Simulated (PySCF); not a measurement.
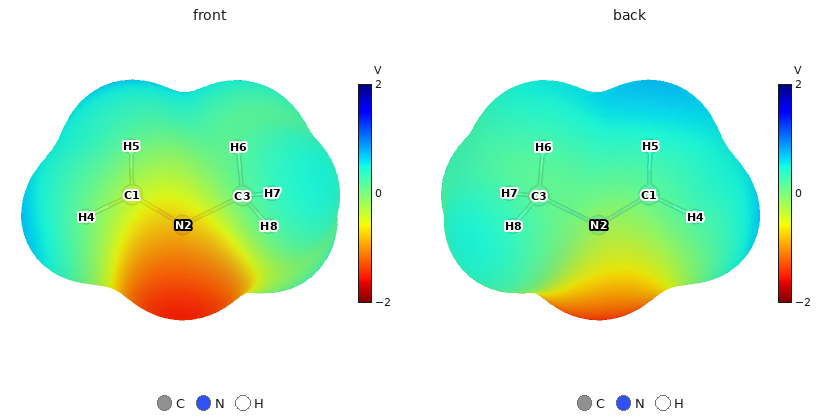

The picture shows: C$_{2}$H$_{5}$N (SMILES C=NC). The molecular electrostatic potential painted on the density surface at 0.001 e/bohr³, seen from the front and from behind; red is negative and blue positive.

Geometry: PBE0-D3(BJ)/ma-def2-SVP.

All numbers below come from DFT single point, gas phase, functional wB97X in PySCF 2.14.0, density-fitted response routines.

```yaml
atoms:
  - { symbol: C, position_ang: [1.2505, -0.1894, 0.3546] }
  - { symbol: N, position_ang: [0.1346, -0.7447, 0.1565] }
  - { symbol: C, position_ang: [-0.9815, 0.0648, -0.2425] }
  - { symbol: H, position_ang: [2.1131, -0.7980, 0.6607] }
  - { symbol: H, position_ang: [1.4168, 0.9013, 0.2354] }
  - { symbol: H, position_ang: [-0.7438, 1.1432, -0.3435] }
  - { symbol: H, position_ang: [-1.3738, -0.3051, -1.2033] }
  - { symbol: H, position_ang: [-1.7965, -0.0534, 0.4893] }
```

> Where is the surface potential most negative and most positive?

The most negative region (about −1.5 V) lies over N2, the most positive (about +0.7 V) over H4 and H5. N2 is a likely acceptor of a hydrogen bond.

The PySCF run behind this (8 atoms in its input) took 4.4 s of wall time on one thread of Arm Neoverse V1, with a peak memory of 0.54 GiB. The host was shared, so the time is rough.
